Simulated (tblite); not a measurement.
## Run report: C$_{2}$H$_{2}$F$_{3}$NO, frequency calculation

The run: frequency calculation of C$_{2}$H$_{2}$F$_{3}$NO (trifluoroacetamide), SMILES NC(=O)C(F)(F)F. Method and program: GFN2-xTB harmonic vibrations, gas phase (tblite 0.8.0).

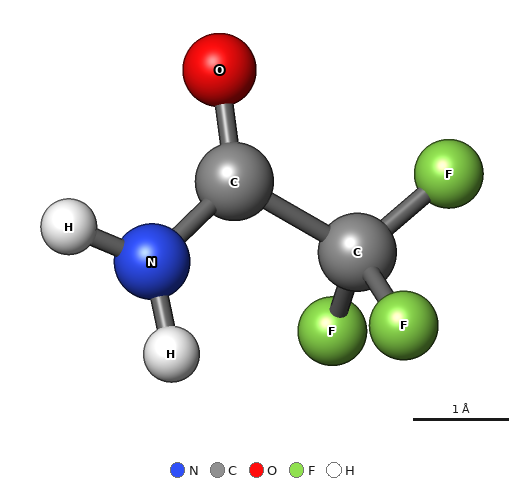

Figure 1. The structure as given in the input (ball-and-stick view, seen at a tilt).

## Results in brief

- outcome: converged
- total energy: −720.7068 eV
- zero-point energy: 29.9920 kcal/mol
- hardware: 1 CPU thread, shared host
- peak memory: 0.19 GiB

## Input
```
{"job": {"kind": "ir", "xc": "GFN2-xTB", "basis": "xTB"}, "charge": 0, "multiplicity": 1}
N      1.307113    -0.341815     0.098980
C      0.358471     0.605375     0.130822
O      0.520398     1.773593     0.345256
C     -1.055143    -0.000489    -0.132954
F     -1.044513    -0.799191    -1.217421
F     -1.985192     0.923622    -0.321187
F     -1.442089    -0.773992     0.896418
H      2.264627    -0.069781     0.257019
H      1.103450    -1.305333    -0.107292
```

The first line tells a small driver script what to run in tblite; the rest is the geometry in Å.

Launch command:
```bash
OMP_NUM_THREADS=1 python <driver script> task.json out
```

## Output
```
mode    cm-1     km/mol
  1      19.9     13.52
  2     191.1     10.02
  3     215.1      2.98
  4     353.0     10.01
  5     393.8     48.58
  6     401.5    174.36
  7     444.9      0.39
  8     523.0     10.11
  9     559.3     59.42
 10     591.9     45.34
 11     695.3     17.99
 12     718.8      0.86
 13    1032.4     77.65
 14    1048.9    332.38
 15    1099.6    146.53
 16    1156.5    247.60
 17    1281.4     41.73
 18    1444.2     92.62
 19    1832.0    554.01
 20    3454.9     46.52
 21    3522.0     35.16
ZPE 125.485  H(298)-E 146.335  G(298)-E 43.507 kJ/mol  S 344.89 J/(mol K)
```

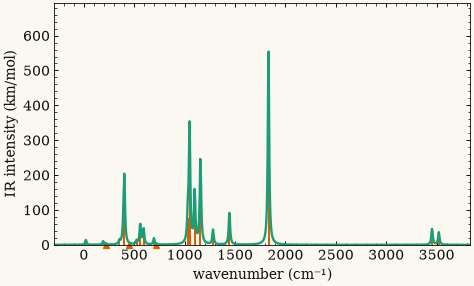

Figure 2. Harmonic infrared spectrum, unscaled: sticks (degenerate modes added up, dark ones marked on the axis) with a Lorentzian envelope of 16 cm⁻¹ full width, scaled to the tallest stick. 21 modes from 20 to 3522 cm⁻¹, none imaginary. The strongest line is at 1832 cm⁻¹ (554 km/mol).

The GFN2-xTB harmonic vibrations run behind this (9 atoms in its input) took 0.26 s of wall time on one thread of Arm Neoverse V1. The machine was shared with other jobs.
